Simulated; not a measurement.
# States layer by layer in Si/Be(0001)

The density of states of Si/Be(0001), projected onto the atoms of each layer (PBE, 8 × 8 k-points in the plane). Symbols along the top name the layers, the dashed line is the Fermi level. The brightest or darkest 1 % of values share one colour.

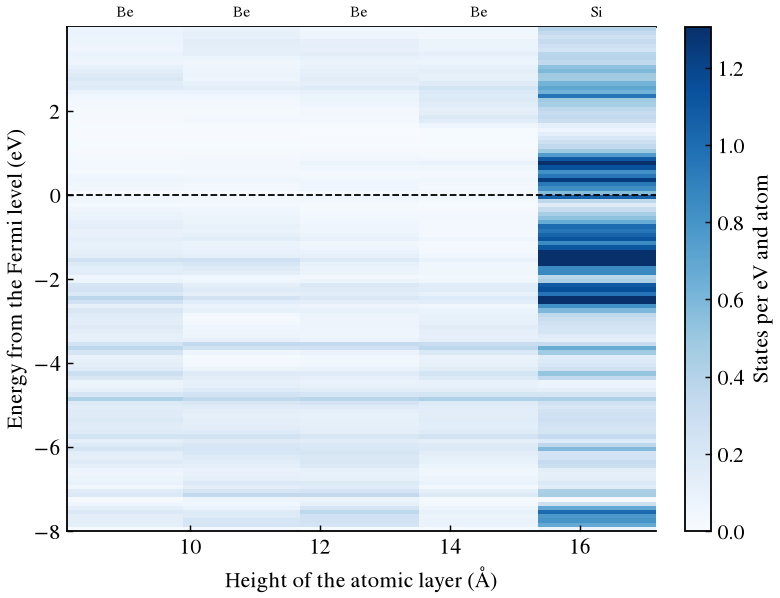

Within 1 eV of the Fermi level the Si layer at 16.3 Å (one atom a cell, where full layers have four) has the most states, 0.83 per eV and atom, and the Be layer at 14.4 Å the fewest, 0.04. There is one Si atom to 18.2 Å² of surface. Si sits on the upper face alone, at bridge sites; whether it would rather sit elsewhere isn't told here. The lower face is bare.

Unless a measurement is named, the values are calculated.

Run time: 2.6 min on 4 threads of Arm Neoverse V2, shared host (relaxation of atoms and DOS, PBE, Be16Si, 17 atoms, k-mesh 8×8×1, cutoff 420 eV).
